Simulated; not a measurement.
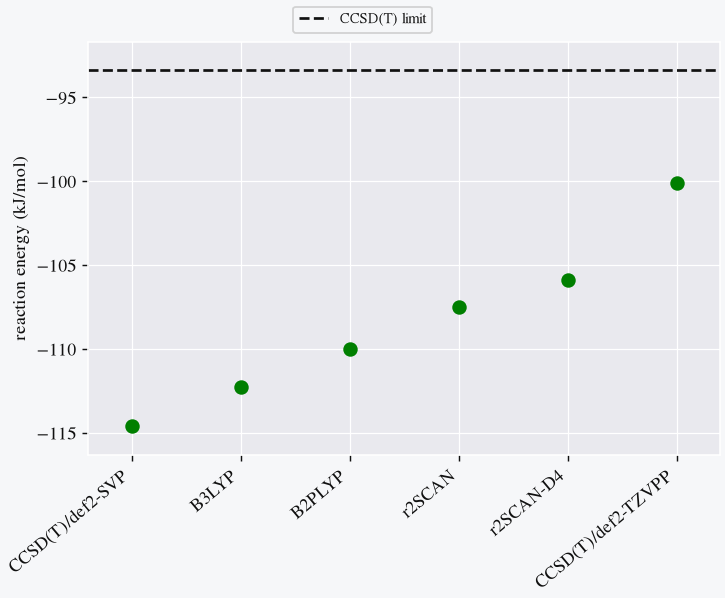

Electronic reaction energy of C₃H₉Ga (C[CH](C)[GaH2]) + H₂O (O) → GaH₃O ([OH][GaH2]) + C₃H₈ (CCC) (SMILES in brackets) at several levels (functionals in def2-TZVPP unless a basis is named), isolated molecules at PBE0-D4 triple-zeta geometries, minima by their frequencies, no zero-point or thermal terms. The line is frozen-core CCSD(T) at the basis limit (MP2 extrapolated from triple and quadruple zeta, plus CCSD(T) less MP2 in a smaller set). B2PLYP holds a correlation term that converges slowly with the basis, so part of the distance to the limit is basis error. No dispersion term is added to B3LYP, B2PLYP and r2SCAN. The distance of CCSD(T)/def2-SVP and CCSD(T)/def2-TZVPP to the limit includes basis error. The limit lies 6.7 kJ/mol from CCSD(T)/def2-TZVPP, so the line itself is uncertain by a part of that.

Q: What range do the values span, the line included?

A: From −114.6 kJ/mol (CCSD(T)/def2-SVP) to −93.4 kJ/mol (CCSD(T) limit).

Q: Give the values.

A:
| level | kJ/mol | less CCSD(T) limit |
| --- | --- | --- |
| CCSD(T)/def2-SVP | −114.6 | −21.2 |
| B3LYP | −112.3 | −18.9 |
| B2PLYP | −110.0 | −16.6 |
| r2SCAN | −107.5 | −14.1 |
| r2SCAN-D4 | −105.9 | −12.5 |
| CCSD(T)/def2-TZVPP | −100.1 | −6.7 |
| CCSD(T) limit | −93.4 | 0.0 |

Known limits of this run: no scalar relativity up to krypton; outer-core shells are correlated without core-valence functions, which makes the correlated values less sure.
